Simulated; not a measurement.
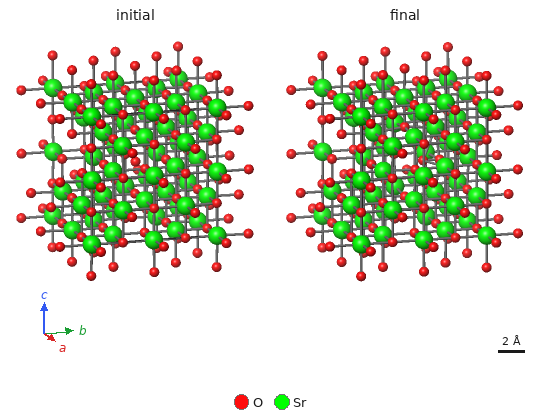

The structure of a defect cell of composition O33Sr31 before (left) and after (right) a relaxation, at one scale.

The picture is a ball-and-stick view of the cell of the calculation (origin shifted), seen slightly off an axis.

The calculation used DFT, PBEsol, PAW, plane waves. (plane-wave cutoff 420 eV; k-point mesh 1 × 1 × 1; mesh shifted by (0.25, 0.25, 0.25); no spin polarisation; atoms relaxed in a fixed cell; force threshold 0.03 eV/Å; at most 80 steps)

### Describe what moved and what it gained.

The largest move is that of an O atom, 1.42 Å along +b. Largest moves by element: O 1.42 Å, Sr 0.12 Å. The cell stays as it was. Some distances before and after: O–O 2.491 → 1.391 Å, O–Sr 3.544 → 2.730 Å, O–Sr 3.625 → 2.818 Å, O–Sr 3.573 → 2.776 Å. New bonds form, among them: O–O (2.49 → 1.39 Å), O–Sr (3.54 → 2.73 Å), O–Sr (3.57 → 2.78 Å), O–Sr (3.60 → 2.87 Å). Bond angles that change, for instance: Sr–O–Sr 178.8° → 164.5°, O–Sr–O 88.7° → 102.0°, Sr–O–Sr 177.6° → 164.4°. Over 12 geometry steps the energy falls by 3.862 eV per cell of the calculation. Largest force component: 1.2 eV/Å at the start, 0.019 eV/Å at the end. The run took 17 s on 1 × NVIDIA GB300 Max-Q with 8 threads of Arm Neoverse-V2, peak memory 1.9 GiB.
